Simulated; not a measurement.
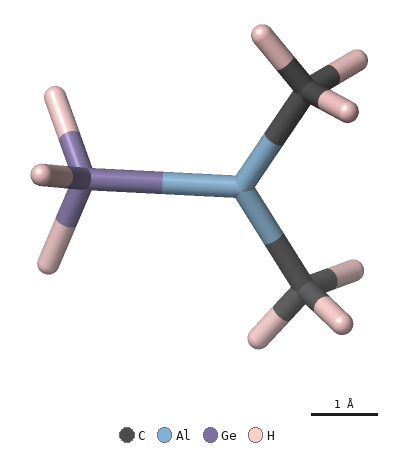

C2H9AlGe (coarse preliminary run), before the relaxation. The picture is a stick view, seen at a tilt.

The start comes from a force field.

Level of theory: RKS PBE-D4/def2-SVP.

The input:
```yaml
crystal:
  periodic: [false, false, false]
  atoms:
    - {symbol: C, position_ang: [-0.490500, 1.882700, -0.545700]}
    - {symbol: Al, position_ang: [0.072500, 0.131700, 0.046100]}
    - {symbol: C, position_ang: [1.631100, -0.022100, 1.222200]}
    - {symbol: Ge, position_ang: [-1.041300, -1.857800, -0.673000]}
    - {symbol: H, position_ang: [0.275700, 2.416500, -1.144400]}
    - {symbol: H, position_ang: [-0.802700, 2.560100, 0.324800]}
    - {symbol: H, position_ang: [-1.403300, 1.813600, -1.204000]}
    - {symbol: H, position_ang: [1.512600, 0.544800, 2.173100]}
    - {symbol: H, position_ang: [2.554200, 0.424100, 0.769000]}
    - {symbol: H, position_ang: [1.851800, -1.092400, 1.485900]}
    - {symbol: H, position_ang: [-1.661600, -2.620500, 0.596300]}
    - {symbol: H, position_ang: [-2.281500, -1.452700, -1.564400]}
    - {symbol: H, position_ang: [-0.196500, -2.762800, -1.471000]}
basis:
  gaussian: {orbitals: def2-SVP}
hamiltonian: {xc: pbe, dispersion: d4}
relax: {f_tol: 0.03, max_steps: 200}
```

Launched with:
```bash
dft run in.yaml --threads 2 --pin off --events-out ev --progress --plain --max-ram 32768MiB --backend cpu
```

Predict the outcome.

The energy falls by 20.6 kJ/mol in 4 geometry steps. The largest force component goes from 1.8 to 0.0084 eV/Å. H12 moves most after the best rigid fit: 0.18 Å. By element the largest moves are H 0.18 Å, Ge 0.09 Å, C 0.06 Å, Al 0.04 Å. Some distances before and after: Al2–Ge4 2.391 → 2.492 Å, Ge4–H13 1.473 → 1.560 Å, Ge4–H11 1.605 → 1.560 Å, C1–Al2 1.932 → 1.970 Å. Among the angles between lasting bonds that change: H11–Ge4–H13 111.0° → 104.8°, Al2–Ge4–H12 108.8° → 114.5°, Al2–C1–H7 111.0° → 114.0°. The run took of the order of 26 core-seconds on a shared host.

Step by step:

| step | E − E(0), kJ/mol | largest force component, eV/Å |
| --- | --- | --- |
| 0 | 0.00 | 1.8176 |
| 1 | -18.85 | 0.3948 |
| 2 | -20.36 | 0.1111 |
| 3 | -20.53 | 0.0576 |
| 4 | -20.57 | 0.0084 |

The structure at the end:

```xyz
13

C    -0.4992    1.9443   -0.5434
Al    0.0920    0.1612    0.0512
C     1.6602   -0.0017    1.2334
Ge   -1.1307   -1.8853   -0.6758
H     0.3232    2.4750   -1.0719
H    -0.7583    2.5794    0.3325
H    -1.3785    1.9250   -1.2178
H     1.5039    0.5785    2.1696
H     2.5606    0.4370    0.7492
H     1.9049   -1.0443    1.5190
H    -1.6784   -2.7126    0.5284
H    -2.3573   -1.6116   -1.5961
H    -0.2220   -2.8797   -1.4634
```

After the run, drawn alike:

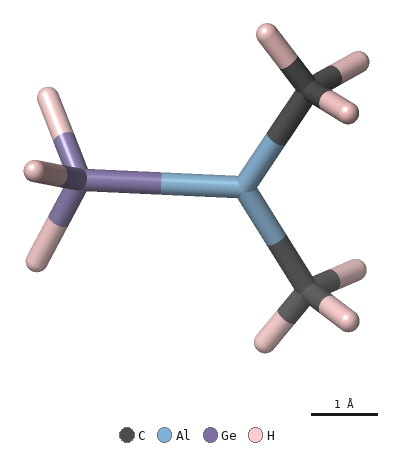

Hardware used: 2 threads of AMD EPYC 7R13. The machine was shared, and the program was a development build.
